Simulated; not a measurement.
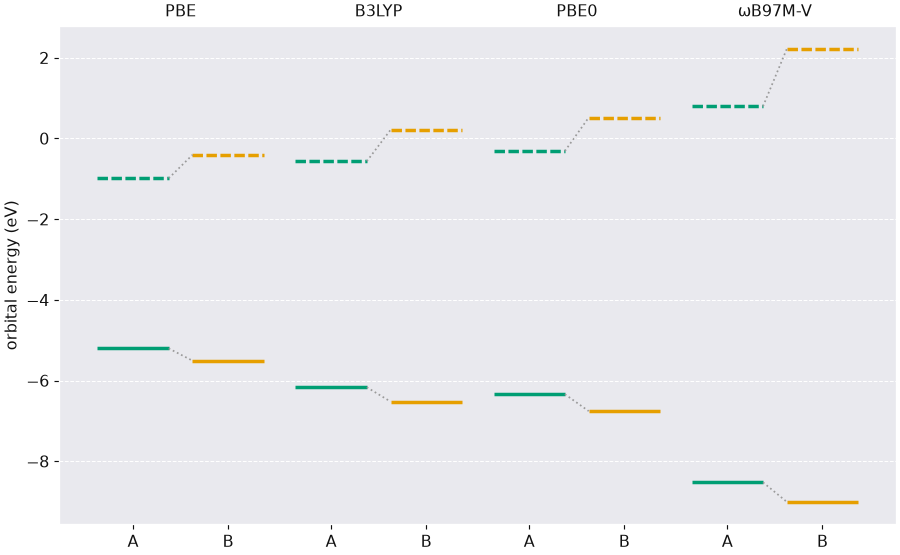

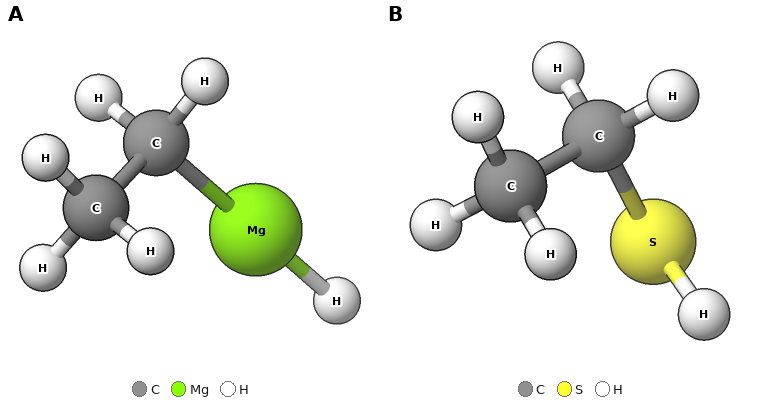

One change: A, C₂H₆Mg (SMILES C[CH2][MgH]), becomes B, C₂H₆S (SMILES CCS). MgH on C is replaced by SH. HOMO (solid) and LUMO (dashed) computed in def2-TZVPP at PBE0-D4/def2-TZVP geometries, both minima by their frequencies, gas phase. Empty levels above zero depend strongly on the basis.

**What does the change do to HOMO and LUMO?**

PBE: the HOMO falls by 0.30 eV, the LUMO rises by 0.58 eV, and the separation goes from 4.22 to 5.10 eV. B3LYP: the HOMO falls by 0.36 eV, the LUMO rises by 0.78 eV, and the separation goes from 5.60 to 6.74 eV. PBE0: the HOMO falls by 0.42 eV, the LUMO rises by 0.83 eV, and the separation goes from 6.03 to 7.27 eV. ωB97M-V: the HOMO falls by 0.48 eV, the LUMO rises by 1.42 eV, and the separation goes from 9.32 to 11.22 eV.

**Do the functionals agree on the effect?**

They agree on the direction for both levels; the HOMO shift lies between −0.48 and −0.30 eV and the LUMO shift between 0.58 and 1.42 eV, while the separations themselves differ by up to 6.1 eV between functionals.
